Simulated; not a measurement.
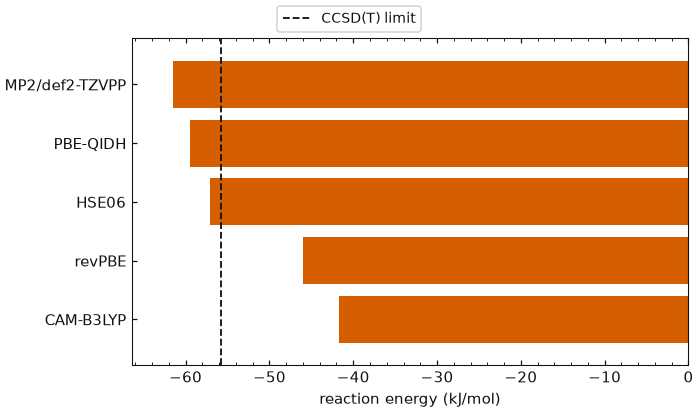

Electronic reaction energy of InSiH₃OF₂ ([F][In]([F])[O][SiH3]) + H₂S (S) → InSiH₄SOF ([F][In]([SH])[O][SiH3]) + HF (F) (SMILES in brackets) at several levels (functionals in def2-TZVPP unless a basis is named), isolated molecules at PBE0-D4 triple-zeta geometries, minima by their frequencies, no zero-point or thermal terms. The line is frozen-core CCSD(T) at the basis limit (MP2 extrapolated from triple and quadruple zeta, plus CCSD(T) less MP2 in a smaller set). PBE-QIDH holds a correlation term that converges slowly with the basis, so part of the distance to the limit is basis error. No dispersion term is added to PBE-QIDH. The distance of MP2/def2-TZVPP to the limit includes basis error. Core potentials past Kr.

**What range do the values span, the line included?**

From −61.5 kJ/mol (MP2/def2-TZVPP) to −41.7 kJ/mol (CAM-B3LYP).

**What do zero-point energy and temperature add?**

Zero-point change 4.8 kJ/mol; at 298.15 K and 1 bar the CCSD(T) limit plus thermal terms gives an enthalpy of reaction of −50.0 and a free energy of −45.8 kJ/mol (harmonic PBE0-D4 modes, ideal gas).

Note: outer-core shells are correlated without core-valence functions, which makes the correlated values less sure; spin-orbit coupling is left out, and with In it can shift these values; one conformer of each flexible molecule.
